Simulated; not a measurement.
CH5NOSeSi (SMILES N[SiH2]C(O)=[Se])

The calculation's input:

```
crystal:
  periodic: [false, false, false]
  atoms:
    - {symbol: N, position_ang: [0.045069, 1.162060, 1.386606]}
    - {symbol: Si, position_ang: [-0.780027, 0.300228, 0.174317]}
    - {symbol: C, position_ang: [0.505328, -0.774800, -0.723356]}
    - {symbol: O, position_ang: [-0.007558, -1.797904, -1.388627]}
    - {symbol: Se, position_ang: [2.236411, -0.377007, -0.743416]}
    - {symbol: H, position_ang: [0.970998, 1.514908, 1.200908]}
    - {symbol: H, position_ang: [-0.442144, 1.689547, 2.090733]}
    - {symbol: H, position_ang: [-1.828948, -0.553297, 0.787020]}
    - {symbol: H, position_ang: [-1.412110, 1.087983, -0.923906]}
    - {symbol: H, position_ang: [0.712991, -2.251718, -1.860279]}
basis:
  gaussian: {orbitals: def2-TZVPP}
hamiltonian: {xc: pbe0, dispersion: d4}
output: {orbitals: {seedname: orbitals}}
```

Command:

```sh
dft run in.yaml --threads 4 --pin off --events-out ev --progress --plain --max-ram 10444MiB
```

Geometry: PBE0-D4/def2-TZVP.

All numbers below come from RKS PBE0-D4/def2-TZVPP.

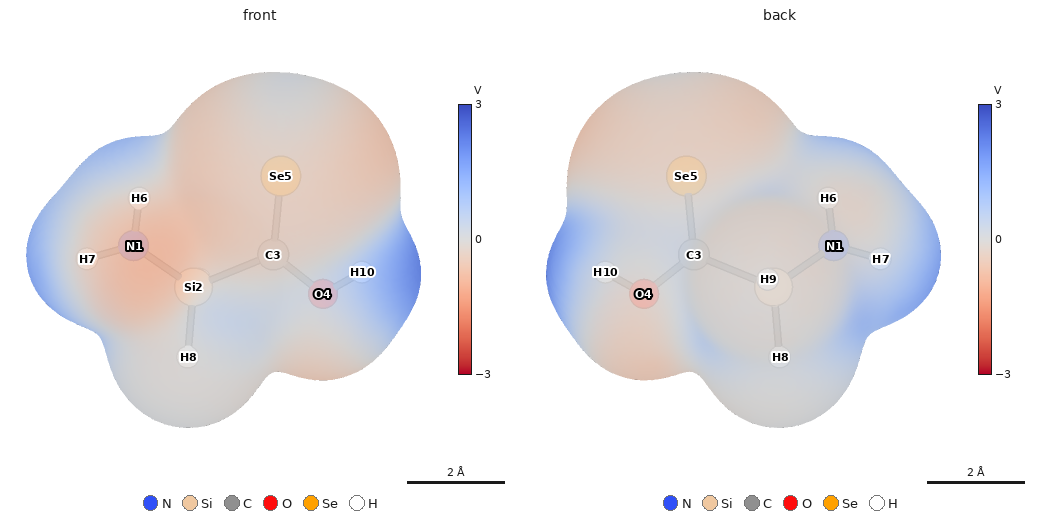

Figure 1. The molecular electrostatic potential painted on the density surface at 0.001 e/bohr³, seen from the front and from behind; red is negative and blue positive.

Which sites attract a positive test charge, and which a negative one?

Answer. A positive charge is drawn to the negative regions and a negative charge to the positive ones. The most negative region (about −0.9 V) lies over N1, the most positive (about +2.0 V) over H10.

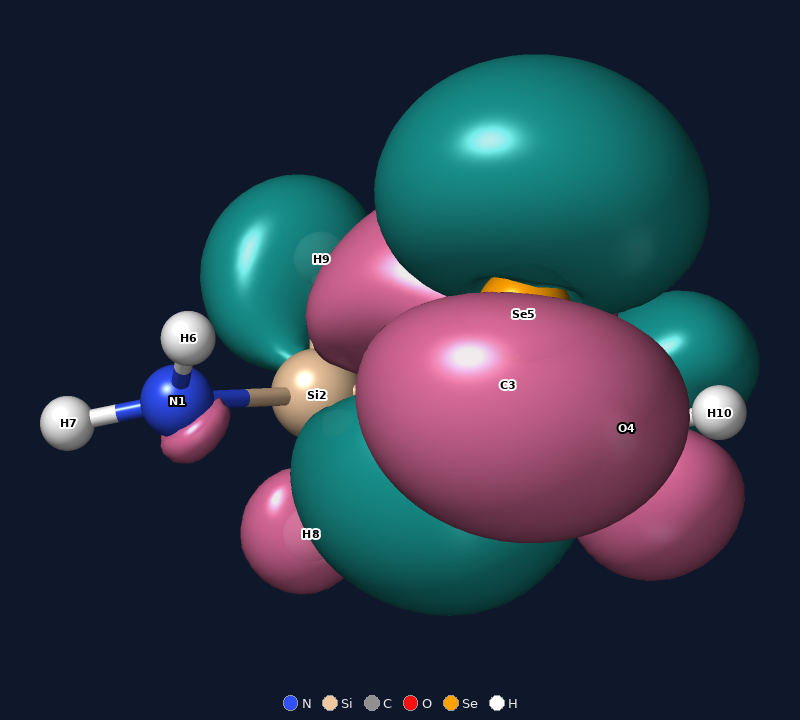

Figure 2. One frontier orbital at ±0.06 Å⁻³ᐟ² (teal and pink are the two phases), seen from one side.

Which orbital is it: HOMO or LUMO?

Answer. The LUMO, at −2.12 eV. Its weight (Hirshfeld) is mainly on C3 (about 35 %), Se5 (about 35 %) and O4 (about 15 %); π-antibonding (π*) across C3–Se5.

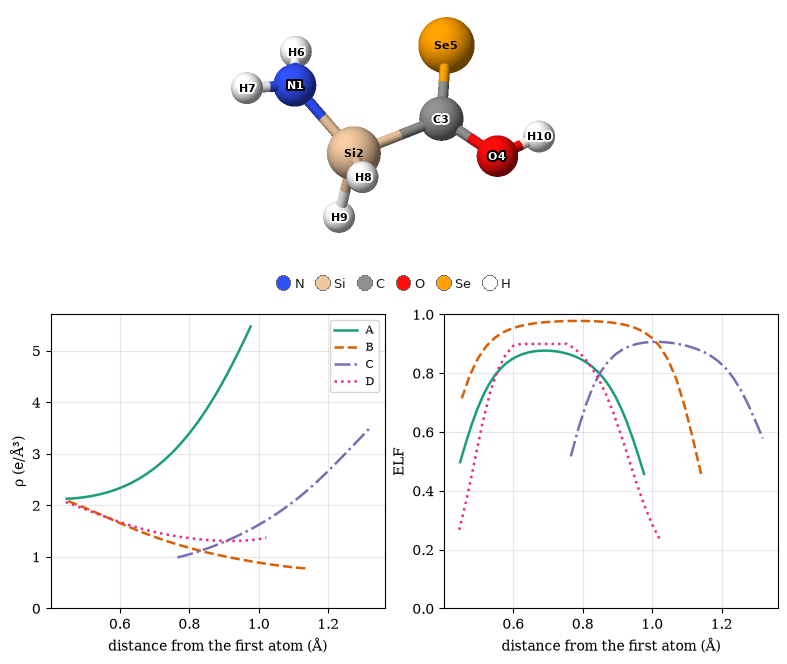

Figure 3. Total electron density and electron localisation function along straight lines between neighbouring atoms. The curves leave out the atomic cores. The structure is drawn too.

Which curve belongs to which contact (C–O, C–Se, C–Si and Si–N)? The first atom named is at distance zero.

Answer. Curve A: C–O (1.32 Å): the density is about 2.5 e/Å³ at the midpoint; the ELF peaks at about 0.90 between the atoms (a polar covalent bond). Curve B: C–Si (1.90 Å): ρ at the midpoint is about 0.95 e/Å³; the ELF peaks at about 1 between the atoms (localised, covalent bonding). Curve C: Si–N (1.70 Å): ρ is about 1.2 e/Å³ halfway; the ELF peaks at about 0.90 between the atoms; a polar covalent bond. Curve D: C–Se (1.78 Å): the density is about 1.3 e/Å³ at the midpoint; the ELF peaks at about 0.90 between the atoms (localised, covalent bonding).

The PBE0-D4/def2-TZVPP single point behind this (10 atoms in its input) took 3.9 s of wall time on 4 threads of Arm Neoverse V1. The host was shared with other jobs. The program was a development build.
